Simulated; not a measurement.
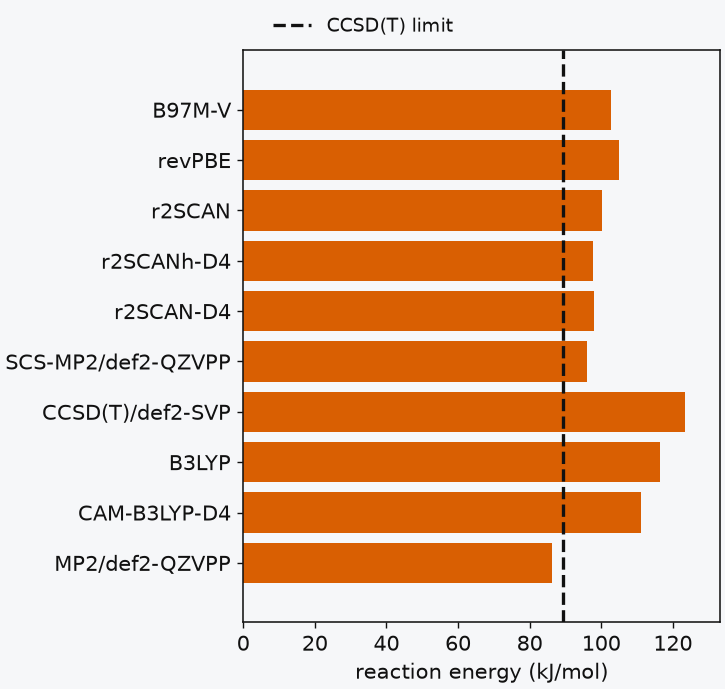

Electronic reaction energy of BSiH₅O (OB[SiH3]) + CH₆Sn ([CH3][SnH3]) → CH₉BSiSn ([SiH3]B[CH2][SnH3]) + H₂O (O) (SMILES in brackets) at several levels (functionals in def2-TZVPP unless a basis is named), isolated molecules at PBE0-D4 triple-zeta geometries, minima by their frequencies, no zero-point or thermal terms. The line is frozen-core CCSD(T) at the basis limit (MP2 extrapolated from triple and quadruple zeta, plus CCSD(T) less MP2 in a smaller set). No dispersion term is added to revPBE, r2SCAN and B3LYP. The distance of SCS-MP2/def2-QZVPP, CCSD(T)/def2-SVP and MP2/def2-QZVPP to the limit includes basis error. Core potentials past Kr. The limit lies 7.5 kJ/mol from CCSD(T)/def2-TZVPP, so the line itself is uncertain by a part of that.

Q: What do zero-point energy and temperature add?

A: Zero-point change −5.6 kJ/mol; at 298.15 K and 1 bar the CCSD(T) limit plus thermal terms gives an enthalpy of reaction of 87.3 and a free energy of 88.1 kJ/mol (harmonic PBE0-D4 modes, ideal gas).

Q: Give the values.

A:
```tsv
level	kJ/mol	less CCSD(T) limit
B97M-V	102.6	13.3
revPBE	105.0	15.7
r2SCAN	100.3	11.0
r2SCANh-D4	97.7	8.4
r2SCAN-D4	98.0	8.7
SCS-MP2/def2-QZVPP	95.9	6.6
CCSD(T)/def2-SVP	123.3	34.0
B3LYP	116.5	27.2
CAM-B3LYP-D4	111.0	21.7
MP2/def2-QZVPP	86.3	−3.0
CCSD(T) limit	89.3	0.0
```

Caveats: outer-core shells are correlated without core-valence functions, which makes the correlated values less sure; spin-orbit coupling is left out, and with Sn it can shift these values; one conformer of each flexible molecule.
